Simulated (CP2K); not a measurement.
# Core excitations of benzoic acid at the C K edge

The C K edge of one free molecule of benzoic acid (C₇H₆O₂), computed by linear-response time-dependent DFT in CP2K (PBE with 45 % exact exchange, aug-cc-pVDZ basis) at a relaxed geometry; the core level is corrected by the GW2X method. Each line is drawn as a Gaussian of 0.6 eV full width. Dashed lines mark the ionisation thresholds that lie within the plot.

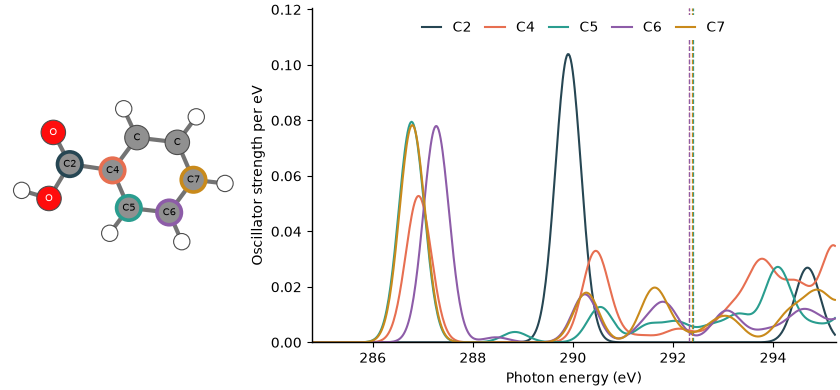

The first maxima lie at 286.8 eV for C5 (bonded to two C and H), 286.8 eV for C7 (bonded to two C and H), 286.9 eV for C4 (bonded to three C), 287.3 eV for C6 (bonded to two C and H) and 289.9 eV for C2 (bonded to C and two O). The level of C2 is the deepest: its ionisation energy, 296.6 eV, exceeds that of C6 by 4.3 eV. C5 and C6 stand for several atoms each with the same bonds; the curves are for one atom. Against measured spectra such C 1s lines come out up to 2.5 eV too high, by how much varies from molecule to molecule. Vibrations aren't included. Past the threshold the finite basis replaces the continuum by separate lines, which shouldn't be read one by one.

Measured cost: 67 s on 2 threads of Intel Xeon 6975P-C (Granite Rapids), shared host (CP2K, core-level spectrum, PBEh(45%), all-electron, C7H6O2, 15 atoms, basis aug-cc-pVDZ).
